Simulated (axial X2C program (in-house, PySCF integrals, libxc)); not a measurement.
## Relativistic diatomic calculation, with input and output: BhC⁻

BhC⁻, single determinant with Ω = 1 (not the lowest found). Computed at this level: PBE0, two-component X2C with atomic mean-field Coulomb and Gaunt terms, Bh dyall-acv3z, C dyall-av3z (cores contracted) (axial X2C program (in-house, PySCF integrals, libxc)).

Input file:
```
{"zs": [107, 6], "q": -1, "bas": ["dyall-acv3z", "dyall-av3z"], "levels": ["PBE0", "HF", "PW91"], "cc": true, "r0": 1.95, "thr": -1.0, "nmax": 90, "npts": 10, "nst": 2, "ntry": 6}
```

The line is the task of a batch: nuclear charges, charge, bases, the levels to run, a first guess of the distance and further settings. This report covers PBE0 with spin-orbit coupling. The log is that of the reference distance 1.762 Å, started from orbitals converged before.

The run was one of a batch that the task file lists, launched with:
```bash
python <driver script> task.json out
```

The program's output:
```
two-component X2C + atomic mean field  PBE0
basis functions 288  fitting functions 1292  grid points 5075
iter        total energy     max residual
   1     -41749.390760384     5.56e-06
   2     -41749.390760388     4.74e-06
   3     -41749.390760390     3.83e-06
converged
one-electron -56631.41096778  Coulomb 15403.10977517  exact exchange -161.93617372  xc functional -499.21094223  nuclear repulsion 192.81031181  atomic mean-field constant -52.75276364
```

The points of the curve:

| R (Å) | E (hartree) | dipole (D; origin at the first atom, positive when the second is positive) | highest filled (eV) | lowest empty (eV) |
| --- | --- | --- | --- | --- |
| 1.656 | −41749.378060 | −4.67 | 0.32 | 1.89 |
| 1.709 | −41749.387694 | −4.97 | 0.26 | 1.89 |
| 1.762 | −41749.390760 | −5.21 | 0.20 | 1.89 |
| 1.824 | −41749.388147 | −5.42 | 0.13 | 1.88 |
| 1.885 | −41749.380920 | −5.56 | 0.05 | 1.88 |

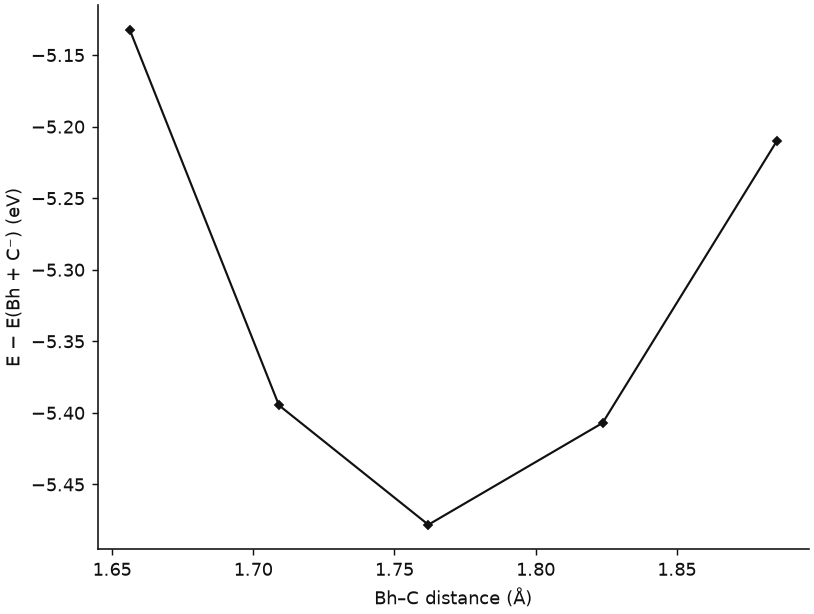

Figure 1. Energy at 5 bond lengths, for one set of occupations held fixed; the line joins the points. A polynomial of degree 3 through 5 points gives rₑ = 1.766 Å, ωₑ = 1051 cm⁻¹ and Bₑ = 0.4707 cm⁻¹. The minimum lies 5.48 eV below Bh + C⁻, each computed as one determinant at the same level.

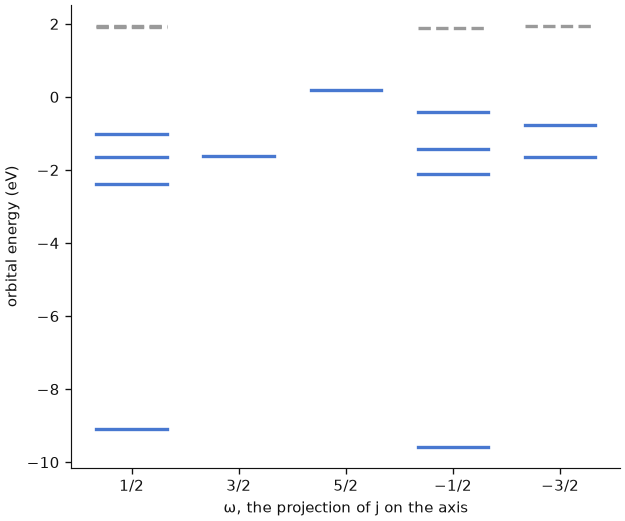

Figure 2. Orbital energies near the frontier at 1.76 Å, filled (solid) and empty (dashed). The highest filled spinor (5/2; 94 % Bh d, 3 % C d) lies at 0.20 eV, the lowest empty one (−1/2; 98 % Bh p) at 1.89 eV. A filled level above zero is held only by the finite basis .

Key numbers:

| quantity | value |
| --- | --- |
| outcome | converged; a filled level lies above zero |
| bond length rₑ | 1.766 Å |
| ωₑ | 1051 cm⁻¹ |
| energy at the minimum | −41749.39076 hartree |
| depth below the fragments | 5.48 eV |
| hardware | 1 thread of Arm Neoverse V1, 24 GiB of memory available, shared host |
| wall time | 13 s |

Remarks:

The highest filled level (PBE0, up to 0.32 eV) lies above zero. That is common for anions, where the functional's self-interaction leaves the outer electrons unbound; only the finite basis holds them, so such levels depend on it. Caveats: 5 of the 10 points asked for were kept.
